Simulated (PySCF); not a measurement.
# MoHS2OF (charge +1): single-point calculation

The run: single-point calculation of MoHS2OF, charge +1, multiplicity 2. Method and program: MP2/def2-SVP, UHF, core potentials def2-svp (PySCF 2.14.0).

The geometry is that of the parent species in another charge or spin state. The geometry comes from this level: PBE0-D4/def2-TZVP.

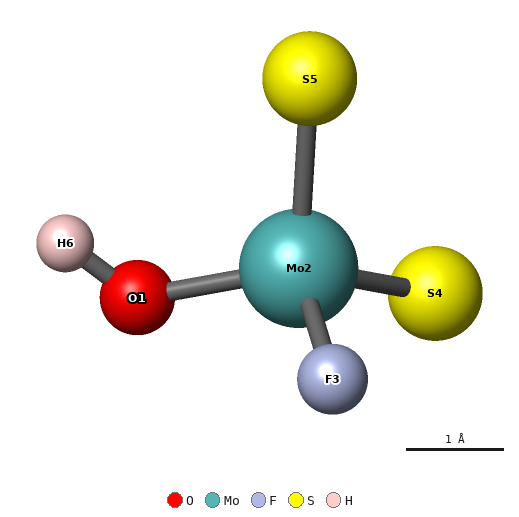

Figure 1. The input geometry (ball-and-stick view, seen at a tilt; atoms are numbered from 1 in the order of the input). Sticks mark near contacts.

The input (run.py)
```python
from pyscf import gto, mp

molecule = gto.M(
    atom=[
    ('O', (-1.137100, 0.425100, 0.850700)),
    ('Mo', (0.238900, -0.292600, -0.158500)),
    ('F', (1.411300, -1.245500, 0.886500)),
    ('S', (-0.600700, -1.551600, -1.604800)),
    ('S', (1.268100, 1.248500, -1.131100)),
    ('H', (-1.138400, 1.352000, 1.111000)),
],
    ecp={'Mo': 'def2-svp'},
    basis='def2-svp',
    charge=1,
    spin=1,
    verbose=3,
    max_memory=1860,
)

calc0 = molecule.UHF()
calc0.conv_tol = 1e-06
calc0.kernel()

pt = mp.MP2(calc0, frozen=12).run()
e_final = pt.e_tot
print(f'total energy: {e_final:.8f} hartree')
```

Hardware: 1 thread of Arm Neoverse V1, 24 GiB of memory available, shared host.

Command:
```bash
OMP_NUM_THREADS=1 python run.py
```

Output
```
WARN: HOMO -0.488495266345376 >= LUMO -0.488495266345376

converged SCF energy = -1036.83746071108  <S^2> = 1.5363051  2S+1 = 2.6730545
E(UMP2) = -1037.83873959337  E_corr = -1.00127888228048
E(SCS-UMP2) = -1037.77170701938  E_corr = -0.934246308294035
total energy: -1037.83873959 hartree
```

Summary

| quantity | value |
| --- | --- |
| outcome | converged |
| total energy | −1037.838740 hartree |
| SCF energy | −1036.837461 hartree |
| correlation energy | −1.001279 hartree |
| basis functions | 100 |
| ⟨S²⟩ | 1.536 |
| wall time | 7.5 s |
| peak memory | 0.3 GiB |

The record of the run, not the program, notes: dipole of an ion depends on the origin; spin contamination. ⟨S²⟩ is 1.54 against 0.75 for a pure state: the solution is spin-contaminated.
